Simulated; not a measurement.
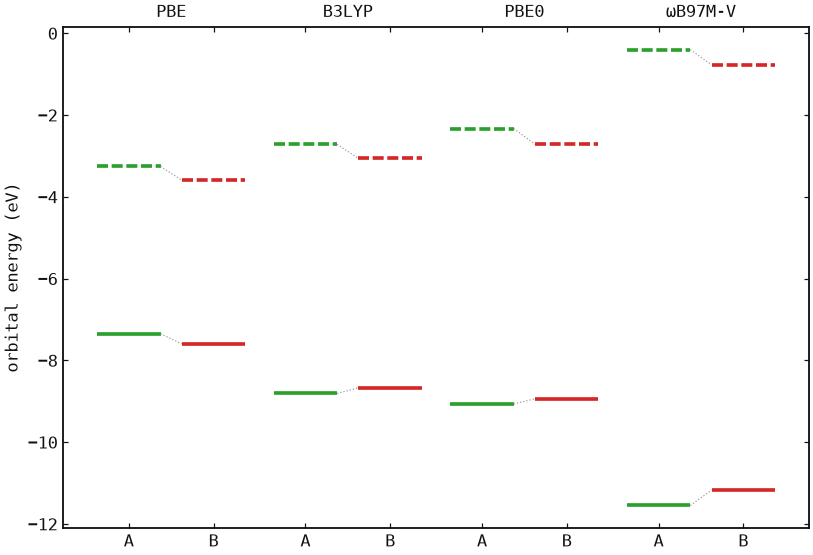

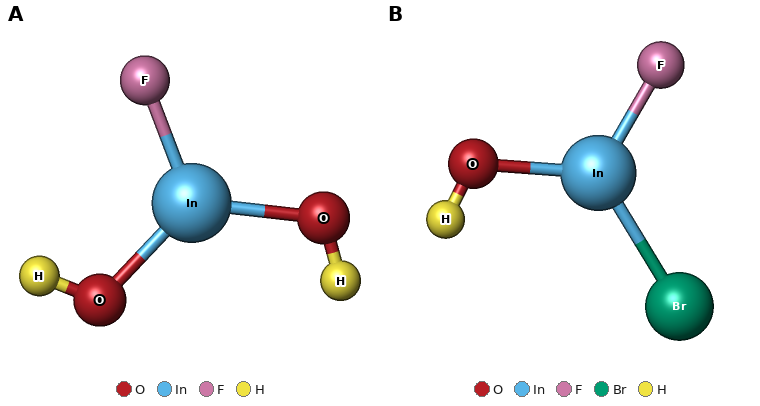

One change: A, InH₂O₂F (SMILES [OH][In]([OH])[F]), becomes B, InHOBrF (SMILES [OH][In]([F])[Br]). OH on In is replaced by Br. HOMO (solid) and LUMO (dashed) computed in def2-TZVPP at PBE0-D4/def2-TZVP geometries, both minima by their frequencies, gas phase.

Question: What does the change do to HOMO and LUMO?

Answer: PBE: the HOMO falls by 0.24 eV, the LUMO falls by 0.34 eV, and the separation goes from 4.09 to 4.00 eV. B3LYP: the HOMO rises by 0.14 eV, the LUMO falls by 0.34 eV, and the separation goes from 6.09 to 5.61 eV. PBE0: the HOMO rises by 0.13 eV, the LUMO falls by 0.38 eV, and the separation goes from 6.73 to 6.23 eV. ωB97M-V: the HOMO rises by 0.37 eV, the LUMO falls by 0.37 eV, and the separation goes from 11.15 to 10.40 eV.

Question: Do the functionals agree on the effect?

Answer: Not on every direction; the HOMO shift lies between −0.24 and 0.37 eV and the LUMO shift between −0.38 and −0.34 eV, while the separations themselves differ by up to 7.1 eV between functionals.

Note: core potentials past krypton; spin-orbit coupling is left out, and with In it can shift these values.
